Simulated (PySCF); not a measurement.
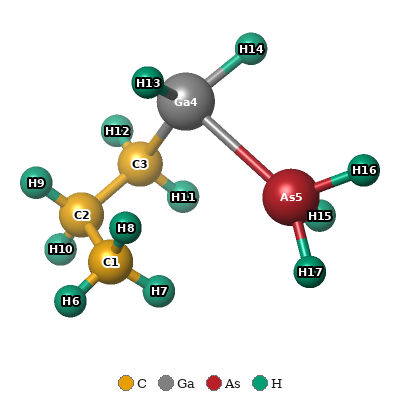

Structure of C₃H₁₂AsGa, SMILES CC[CH2][GaH2-][AsH3+], singlet.

Kohn-Sham orbital energies near the frontier, PBE0/def2-SVPD, PySCF 2.14.0, at a GFN2-xTB geometry (no frequency check), isolated molecule; empty levels in grey, levels within 0.03 eV side by side.

**Where do the frontier orbitals lie?**

HOMO at −7.29 eV, LUMO at −0.92 eV, 6.37 eV apart.

**On which atoms do HOMO and LUMO mostly sit?**

HOMO: C3 35 %, Ga4 23 %, C2 11 %. LUMO: As5 30 %, Ga4 30 %, H17 15 % (Löwdin shares).

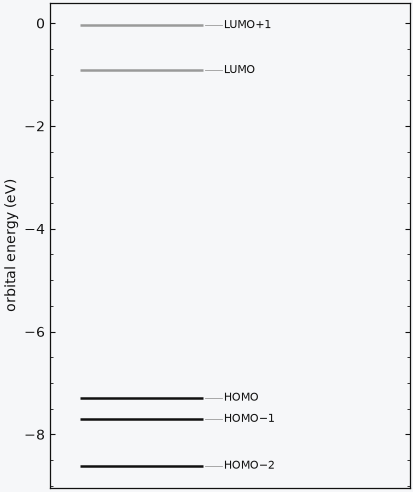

Known limits of this run: the tight-binding geometry is rougher than a DFT one and adds to the error; one conformer of a flexible molecule; empty levels above zero depend strongly on the basis.

The TDDFT PBE0/def2-SVPD run behind this (17 atoms in its input) took 31 s of wall time on one thread of Intel Xeon 6975P-C, with a peak memory of 0.9 GiB. The host was shared, so the time is rough.
